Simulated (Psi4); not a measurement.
# A workflow on LiF (SMILES [Li][F])

We compute a geometry optimisation (B97-3c/def2-mTZVP), then the harmonic vibrations, then a single-point energy (CCSD(T)/cc-pVDZ) of LiF. 

The results are computed with Psi4 1.11.

### Step 1. The molecule

LiF: 2 atoms, total charge 0, spin state singlet. As SMILES, `[Li][F]`. The shape comes from a force field and isn't a relaxed structure. The run starts from this shape.

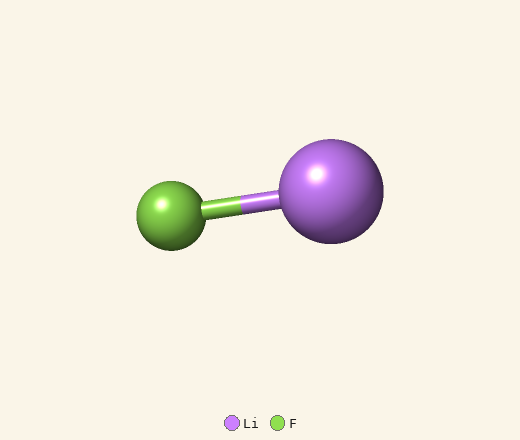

Viewed from a chosen angle; lithium purple, fluorine green.

### Step 2. A structure relaxation at B97-3c/def2-mTZVP (density fitting) (run 1)

fli.dat reads:

```
memory 1600 MB

molecule {
  Li    -0.730100     0.214700    -0.384700
  F      0.759600    -0.274900     0.388700
}

set {
  reference    rks
  geom_maxiter 60
}

e, wfn = opt("b97-3c", return_wfn=True)
print_variables()
```

Command:

```
$ psi4 fli.dat fli.out -n 1
```

fli.out:

```text
Psi4 1.11 release

gradient() will perform analytic gradient computation.

   => Loading Basis Set <=

    Name: DEF2-MTZVP
    Role: ORBITAL
    Keyword: BASIS

   => B973C: Empirical Dispersion <=

        s6 =       1.000000
        s8 =       1.500000
        a1 =       0.370000
        a2 =       4.100000
        s9 =       1.000000

         ---------------------------------------------------------
                                   SCF
                              RKS Reference
                        1 Threads,   1525 MiB Core
         ---------------------------------------------------------

  ==> Geometry <==

    Molecular point group: c2v
    Full point group: C_inf_v

    Geometry (in Angstrom), charge = 0, multiplicity = 1:

       Center              X                  Y                   Z               Mass
    ------------   -----------------  -----------------  -----------------  -----------------
         LI           0.000000000000     0.000000000000    -1.276895291462     7.016003436600
         F           -0.000000000000     0.000000000000     0.471550249583    18.998403162730

  Running in c2v symmetry.

  Rotational constants: A = ************  B =      1.07622  C =      1.07622 [cm^-1]
  Rotational constants: A = ************  B =  32264.13386  C =  32264.13386 [MHz]
  Nuclear repulsion =    8.171707012133131

  Charge       = 0
  Multiplicity = 1
  Electrons    = 12
  Nalpha       = 6
  Nbeta        = 6

  ==> Algorithm <==

  SCF Algorithm Type is DF.
  DIIS enabled.
  MOM disabled.
  Fractional occupation disabled.
  Guess Type is SAD.
  Energy threshold   = 1.00e-08
  Density threshold  = 1.00e-08
  Integral threshold = 1.00e-12

  ==> Primary Basis <==

  Basis Set: DEF2-MTZVP
    Blend: DEF2-MTZVP
    Number of shells: 15
    Number of basis functions: 27
    Number of Cartesian functions: 28
    Spherical Harmonics?: true
    Max angular momentum: 2

  ==> DFT Potential <==

   => LibXC <=

    Version 7.1.2

   => Composite Functional: B973C <=

    Deriv               =              1
    GGA                 =           TRUE
    Meta                =          FALSE

    Exchange Hybrid     =          FALSE
    MP2 Hybrid          =          FALSE

   => Exchange-Correlation Functionals <=

   => LibXC Density Thresholds  <==

    XC_GGA_XC_B97_3C:  1.00E-14

   => Molecular Quadrature <=

    Radial Scheme          =       TREUTLER
    Pruning Scheme         =           NONE
    Nuclear Scheme         =       TREUTLER

    Blocking Scheme        =         OCTREE
    BS radius alpha        =              1
    Pruning alpha          =              1
    Radial Points          =             75
    Spherical Points       =            302
    Total Points           =          43795
    Total Blocks           =            407
    Max Points             =            256
    Max Functions          =             27
    Weights Tolerance      =       1.00E-15

   => Loading Basis Set <=

    Name: (DEF2-MTZVP AUX)
    Role: JKFIT
    Keyword: DF_BASIS_SCF

  ==> Integral Setup <==

  DFHelper Memory: AOs need 0.001 GiB; user supplied 1.088 GiB.
  SCF_SUBTYPE=INCORE selected. In-core MEM_DF algorithm will be used.
  Using in-core AOs.

  ==> MemDFJK: Density-Fitted J/K Matrices <==

    J tasked:                   Yes
    K tasked:                    No
    wK tasked:                   No
    Memory [MiB]:              1114
    Algorithm:                 Core
    Schwarz Cutoff:           1E-12
    Mask sparsity (%):       0.5487
    Fitting Condition:        1E-10

   => Auxiliary Basis Set <=

  Basis Set: (DEF2-MTZVP AUX)
    Blend: DEF2-UNIVERSAL-JKFIT
    Number of shells: 42
    Number of basis functions: 128
    Number of Cartesian functions: 153
    Spherical Harmonics?: true
    Max angular momentum: 4

  Cached 100.0% of DFT collocation blocks in 0.029 [GiB].

  Minimum eigenvalue in the overlap matrix is 1.7881294191E-02.
  Reciprocal condition number of the overlap matrix is 5.2306772962E-03.
    Using symmetric orthogonalization.

  ==> Pre-Iterations <==

  SCF Guess: Superposition of Atomic Densities via on-the-fly atomic UHF (no occupation information).

   -------------------------
    Irrep   Nso     Nmo
   -------------------------
     A1        16      16
     A2         1       1
     B1         5       5
     B2         5       5
   -------------------------
    Total      27      27
   -------------------------

  ==> Iterations <==

                           Total Energy        Delta E     RMS |[F,P]|

   @DF-RKS iter SAD:  -106.93653292949291   -1.06937e+02   0.00000e+00
   @DF-RKS iter   1:  -107.21094446526178   -2.74412e-01   3.98664e-02 ADIIS/DIIS
   @DF-RKS iter   2:  -100.66547561140332    6.54547e+00   1.81599e-01 ADIIS
   @DF-RKS iter   3:  -106.96679115888580   -6.30132e+00   6.47634e-02 ADIIS/DIIS
   @DF-RKS iter   4:  -107.36968987974441   -4.02899e-01   1.00823e-02 ADIIS/DIIS
   @DF-RKS iter   5:  -107.37837467550159   -8.68480e-03   2.17576e-04 ADIIS/DIIS
   @DF-RKS iter   6:  -107.37837818686070   -3.51136e-06   3.47103e-05 DIIS
   @DF-RKS iter   7:  -107.37837828110301   -9.42423e-08   1.08061e-05 DIIS
   @DF-RKS iter   8:  -107.37837829216704   -1.10640e-08   2.31933e-06 DIIS
   @DF-RKS iter   9:  -107.37837829272574   -5.58700e-10   2.04464e-07 DIIS
   @DF-RKS iter  10:  -107.37837829272982   -4.07852e-12   3.35867e-09 DIIS
  Energy and wave function converged.

  ==> Post-Iterations <==

   Electrons on quadrature grid:
      Ntotal   =   11.9999810914 ; deviation = -1.891e-05

    Orbital Energies [Eh]
    ---------------------

    Doubly Occupied:

[... 24 lines left out ...]
    One-Electron Energy =                -167.5463469595704566
[... 3 lines left out ...]
    VV10 Nonlocal Energy =                  0.0000000000000000
[... 17 lines left out ...]
 Dipole Z            :         -3.4905422            0.7809603           -2.7095819
[... 111 lines left out ...]
	   Step    Total Energy     Delta E     Max Force     RMS Force      Max Disp      RMS Disp   ~
[... 118 lines left out ...]
   @DF-RKS iter   0:  -107.38553891173264   -1.07386e+02   2.64843e-03
[... 3 lines left out ...]
   @DF-RKS iter   4:  -107.38176604424214   -5.52929e-07   2.93979e-06 DIIS
[... 3 lines left out ...]
  Energy and wave function converged.
[... 17 lines left out ...]
    One-Electron Energy =                -168.3570206413631922
[... 3 lines left out ...]
    VV10 Nonlocal Energy =                  0.0000000000000000
[... 17 lines left out ...]
 Dipole Z            :         -3.3095734            0.7416768           -2.5678967
[... 80 lines left out ...]
	   Step    Total Energy     Delta E     Max Force     RMS Force      Max Disp      RMS Disp
[... 84 lines left out ...]
   @DF-RKS iter   0:  -107.38528526604561   -1.07385e+02   2.54199e-03
[... 3 lines left out ...]
   @DF-RKS iter   4:  -107.38234576633792   -4.81968e-07   4.29435e-06 DIIS
[... 3 lines left out ...]
  Energy and wave function converged.
[... 17 lines left out ...]
    One-Electron Energy =                -169.1131093102683280
[... 3 lines left out ...]
    VV10 Nonlocal Energy =                  0.0000000000000000
[... 17 lines left out ...]
 Dipole Z            :         -3.1551945            0.7083151           -2.4468793
[... 80 lines left out ...]
	   Step    Total Energy     Delta E     Max Force     RMS Force      Max Disp      RMS Disp
[... 84 lines left out ...]
   @DF-RKS iter   0:  -107.38195139311637   -1.07382e+02   1.01241e-03
[... 3 lines left out ...]
   @DF-RKS iter   4:  -107.38243256954277   -6.33983e-08   1.79957e-06 DIIS
[... 9 lines left out ...]
    Final Occupation by Irrep:
[... 11 lines left out ...]
    Two-Electron Energy =                  64.9411965500579385
[... 3 lines left out ...]
    Total Energy =                       -107.3824325698865607
[... 56 lines left out ...]
    Weights Tolerance      =       1.00E-15
[... 42 lines left out ...]
	  Convergence Criteria     1.00e-06 *    3.00e-04 *             o    1.20e-03 *             o
[... 83 lines left out ...]
   @DF-RKS iter   1:  -107.38244752904221    2.83996e-04   1.33079e-04 ADIIS/DIIS
[... 3 lines left out ...]
   @DF-RKS iter   5:  -107.38244906635687   -4.53610e-11   6.81234e-08 DIIS
[... 14 lines left out ...]
  @DF-RKS Final Energy:  -107.38244906635718
[... 6 lines left out ...]
    DFT Exchange-Correlation Energy =     -12.3579238876191777
[... 17 lines left out ...]
 Dipole X            :          0.0000000            0.0000000            0.0000000
[... 75 lines left out ...]
	                                 ==> Convergence Check <==
[... 69 lines left out ...]
    Weights Tolerance      =       1.00E-15
[... 23 lines left out ...]
   @DF-RKS iter   2:  -107.38244841667864    8.92047e-07   1.11643e-04 ADIIS/DIIS
[... 3 lines left out ...]
   @DF-RKS iter   6:  -107.38244955292299   -4.26326e-14   5.06932e-10 DIIS
[... 17 lines left out ...]
    Nuclear Repulsion Energy =              8.8871049003651841
[... 3 lines left out ...]
    Empirical Dispersion Energy =          -0.0013341897665788
[... 17 lines left out ...]
 Dipole Y            :          0.0000000            0.0000000            0.0000000
[... 76 lines left out ...]
	Measures of convergence in internal coordinates in au.
[... 87 lines left out ...]
                           Total Energy        Delta E     RMS |[F,P]|
[... 4 lines left out ...]
   @DF-RKS iter   3:  -107.38245037763218   -1.13149e-07   1.00914e-06 DIIS
[... 27 lines left out ...]
    Final Occupation by Irrep:
[... 11 lines left out ...]
    Two-Electron Energy =                  64.9802434679185552
[... 3 lines left out ...]
    Total Energy =                       -107.3824503777404118
[... 3 lines left out ...]
Properties will be evaluated at   0.000000,   0.000000,   0.000000 [a0]

Properties computed using the SCF density matrix

 Multipole Moments:

 ------------------------------------------------------------------------------------
     Multipole            Electronic (a.u.)      Nuclear  (a.u.)        Total (a.u.)
 ------------------------------------------------------------------------------------

 L = 1.  Multiply by 2.5417464519 to convert [e a0] to [Debye]
 Dipole X            :          0.0000000            0.0000000            0.0000000
 Dipole Y            :          0.0000000            0.0000000            0.0000000
 Dipole Z            :         -3.1977250            0.7174924           -2.4802326
 Magnitude           :                                                    2.4802326

 ------------------------------------------------------------------------------------

	total time  =          1 seconds =       0.02 minutes

         ------------------------------------------------------------
                                   SCF GRAD
         ------------------------------------------------------------

  ==> Geometry <==

    Molecular point group: c2v
    Full point group: C_inf_v

    Geometry (in Angstrom), charge = 0, multiplicity = 1:

       Center              X                  Y                   Z               Mass
    ------------   -----------------  -----------------  -----------------  -----------------
         LI           0.000000000000     0.000000000000    -1.173123282459     7.016003436600
         F            0.000000000000     0.000000000000     0.433227830296    18.998403162730

  Nuclear repulsion =    8.894558963254482

   => Molecular Quadrature <=

    Radial Scheme          =       TREUTLER
    Pruning Scheme         =           NONE
    Nuclear Scheme         =       TREUTLER

    Blocking Scheme        =         OCTREE
    BS radius alpha        =              1
    Pruning alpha          =              1
    Radial Points          =             75
    Spherical Points       =            302
    Total Points           =          43782
    Total Blocks           =            409
    Max Points             =            255
    Max Functions          =             27
    Weights Tolerance      =       1.00E-15

  -Total Gradient:
     Atom            X                  Y                   Z
    ------   -----------------  -----------------  -----------------
       1        0.000000000000    -0.000000000000     0.000074861769
       2       -0.000000000000     0.000000000000    -0.000012155695

	total time  =          0 seconds =       0.00 minutes

    			-----------------------------------------

    			 OPTKING 3.0: for geometry optimizations

    			        with contributions from

    			-----------------------------------------

	                            ===> Fragment 1 <==

	 Z (Atomic Numbers)          Masses                          Geom
	       3.000000             7.016003          0.00000000  0.00000000 -2.21688172
	       9.000000            18.998403          0.00000000  0.00000000  0.81868195

	 - Coordinate -           - BOHR/RAD -       - ANG/DEG -
	 R(1,2)           =         3.035564           1.606351

	        --- Internal Coordinate Step in ANG or DEG, aJ/ANG or AJ/DEG ---
	-------------------------------------------------------------------------------
	           Coordinate      Previous         Force          Change          New
	           ----------      --------        ------          ------        ------
	               R(1,2)       1.60635        0.00036        0.00016       1.60651
	-------------------------------------------------------------------------------

	                                 ==> Convergence Check <==

	Measures of convergence in internal coordinates in au.

	Criteria marked as inactive (o), active & met (*), and active & unmet ( ).

	----------------------------------------------------------------------------------------------
	   Step    Total Energy     Delta E     Max Force     RMS Force      Max Disp      RMS Disp
	----------------------------------------------------------------------------------------------
	  Convergence Criteria     1.00e-06 *    3.00e-04 *             o    1.20e-03 *             o
	----------------------------------------------------------------------------------------------
	     7    -107.38245038   -8.25e-07 *    4.35e-05 *    4.35e-05 o    2.94e-04 *    2.94e-04 o  ~
	----------------------------------------------------------------------------------------------

Next Geometry in Ang
	Fragment 1 (Ang)

	   Li   0.0000000000   0.0000000000  -1.1732011860
	    F   0.0000000000   0.0000000000   0.4333057339

    Final optimized geometry and variables:
    Molecular point group: c2v
    Full point group: C_inf_v

    Geometry (in Angstrom), charge = 0, multiplicity = 1:

    LI           0.000000000000     0.000000000000    -1.173123282459
    F            0.000000000000     0.000000000000     0.433227830296

  Variable Map:
  ----------------------------------------------------------------------------
  "B973C DISPERSION CORRECTION ENERGY" =>      -0.000649531337
  "CURRENT ENERGY"                     =>    -107.382450377740
  "CURRENT REFERENCE ENERGY"           =>    -107.382450377740
  "DD SOLVATION ENERGY"                =>       0.000000000000
  "DFT FUNCTIONAL TOTAL ENERGY"        =>    -107.381112477504
  "DFT TOTAL ENERGY"                   =>    -107.382450377740
  "DFT VV10 ENERGY"                    =>       0.000000000000
  "DFT XC ENERGY"                      =>     -12.357483197868
  "DISPERSION CORRECTION ENERGY"       =>      -0.000649531337
  "GRID ELECTRONS ALPHA"               =>       5.999989862506
  "GRID ELECTRONS BETA"                =>       5.999989862506
  "GRID ELECTRONS TOTAL"               =>      11.999979725011
  "NUCLEAR REPULSION ENERGY"           =>       8.894558963254
  "ONE-ELECTRON ENERGY"                =>    -168.898431710808
  "OPTIMIZATION ITERATIONS"            =>       7.000000000000
  "PCM POLARIZATION ENERGY"            =>       0.000000000000
  "PE ENERGY"                          =>       0.000000000000
  "SCF ITERATION ENERGY"               =>    -107.382450377740
  "SCF ITERATIONS"                     =>       5.000000000000
  "SCF TOTAL ENERGY"                   =>    -107.382450377740
  "TWO-ELECTRON ENERGY"                =>      64.980243467919
  "XC GRID RADIAL POINTS"              =>      75.000000000000
  "XC GRID SPHERICAL POINTS"           =>     302.000000000000
  "XC GRID TOTAL POINTS"               =>   43782.000000000000

  Array Variable Map:
  ----------------------------------------------------------------------------
  "-D GRADIENT"                        =>       0.000000000000 ... 0.001461201981 2 by 3
  "B973C DISPERSION CORRECTION GRADIENT" =>       0.000000000000 ... 0.000009120534 2 by 3
  "CURRENT DIPOLE"                     =>       0.000000000000 ... -2.480232634474 1 by 3
  "CURRENT GRADIENT"                   =>       0.000000000000 ... -0.000012155695 2 by 3
  "DFT TOTAL GRADIENT"                 =>       0.000000000000 ... -0.000012155695 2 by 3
  "DISPERSION CORRECTION GRADIENT"     =>       0.000000000000 ... 0.000009120534 2 by 3
  "SCF DIPOLE"                         =>       0.000000000000 ... -2.480232634474 1 by 3
  "SCF TOTAL ENERGIES"                 =>    -107.382482659432 ... -107.382450377740 1 by 6
  "SCF TOTAL GRADIENT"                 =>       0.000000000000 ... -0.000012155695 2 by 3

    Psi4 run time: 0:00:06.60

[set-up sections that repeat, and orbital energies of the middle runs, are left out above]
```

Standard output:

```text
Optimizer: Optimization complete!
```

Run time: 7.8 s. Hardware: 1 thread of Intel Xeon 6975P-C (Granite Rapids), shared host; peak memory 0.26 GiB.

Steps, from the record of the run:

| step | energy from the first frame kept (eV) | largest force (eV/Å) |
| --- | --- | --- |
| 0 | 0.0000 | 1.4004 |
| 1 | -0.0922 | 0.6520 |
| 2 | -0.1080 | 0.2983 |
| 3 | -0.1103 | 0.1046 |
| 4 | -0.1108 | 0.0439 |
| 5 | -0.1108 | 0.0175 |
| 6 | -0.1108 | 0.0038 |

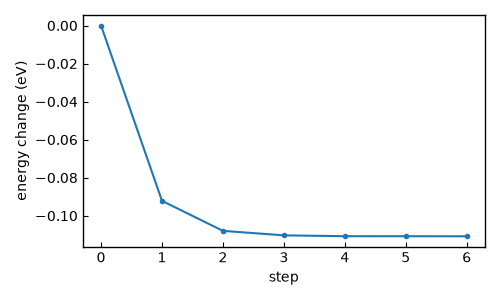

Energy along the run.

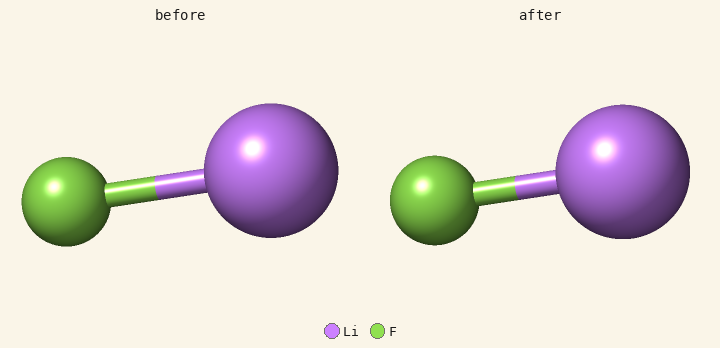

Before and after, at one scale.

After the run. Bond lengths: Li1–F2 1.606 Å.

### Step 3. The harmonic vibrations at B97-3c/def2-mTZVP (density fitting) (run 2)

calc.in reads:

```
memory 1600 mb

molecule mol {
  0 1
  Li    -0.641685     0.185642    -0.338798
  F      0.726949    -0.264169     0.371749
  symmetry c1
}

set t 298.15
set rotational_symmetry_number 1

e_tot, wfn = freq('b97-3c', return_wfn=True)
```

Command:

```
$ psi4 -i calc.in -o calc.out -n 1
```

calc.out (excerpt; [...] marks lines left out):

```text
[...]
  Running in c1 symmetry.
[...]
  Nuclear repulsion =    8.894555337965988
[...]
  Multiplicity = 1
[...]
  Nalpha       = 6
  Nbeta        = 6
[...]
    Number of basis functions: 27
[...]
   @DF-RKS iter   1:  -107.21721360028562   -2.56548e-01   2.59273e-02 ADIIS/DIIS
[...]
   @DF-RKS iter  10:  -107.38245035520522   -1.27898e-13   5.65736e-09 DIIS
[...]
  @DF-RKS Final Energy:  -107.38245035520522
   => Energetics <=
    Nuclear Repulsion Energy =              8.9010323451157589
    One-Electron Energy =                -168.9104972517948795
    Two-Electron Energy =                  64.9860168034138326
    DFT Exchange-Correlation Energy =     -12.3576611184047049
    Empirical Dispersion Energy =          -0.0013411335352389
    VV10 Nonlocal Energy =                  0.0000000000000000
    Total Energy =                       -107.3824503552052221
[...]
 Multipole Moments:
 ------------------------------------------------------------------------------------
     Multipole            Electronic (a.u.)      Nuclear  (a.u.)        Total (a.u.)
 ------------------------------------------------------------------------------------
 L = 1.  Multiply by 2.5417464519 to convert [e a0] to [Debye]
 Dipole X            :          0.0000000           -0.0000000            0.0000000
 Dipole Y            :          0.0000000            0.0000000            0.0000000
 Dipole Z            :         -3.1953076            0.7169706           -2.4783370
 Magnitude           :                                                    2.4783370
[...]
  -Total Gradient:
     Atom            X                  Y                   Z
    ------   -----------------  -----------------  -----------------
       1        0.000000000219     0.000000000003     0.000388925374
       2       -0.000000000219    -0.000000000003    -0.000320692225
[...]
  ==> Harmonic Vibrational Analysis <==
[...]
  Freq [cm^-1]                 853.3926
[...]
  IR activ [km/mol]            140.2745
[...]
  Total E_0, Enthalpy at 0 [K]                                                         -107.38050621 [Eh]
[...]
  Total H, Enthalpy at  298.15 [K]                                                     -107.37713724 [Eh]
[...]
  Total G, Gibbs energy at  298.15 [K]                                                 -107.39993217 [Eh]
[...]
```

Wall time 8.7 s (1 thread of Intel Xeon 6975P-C (Granite Rapids), shared host); peak memory 0.25 GiB.

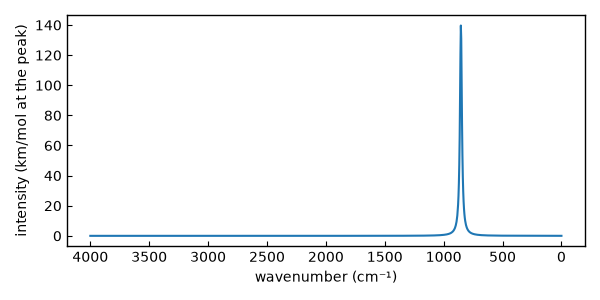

Harmonic infrared spectrum, unscaled, lines broadened by 10 cm⁻¹.

[end of part 1 of 2]
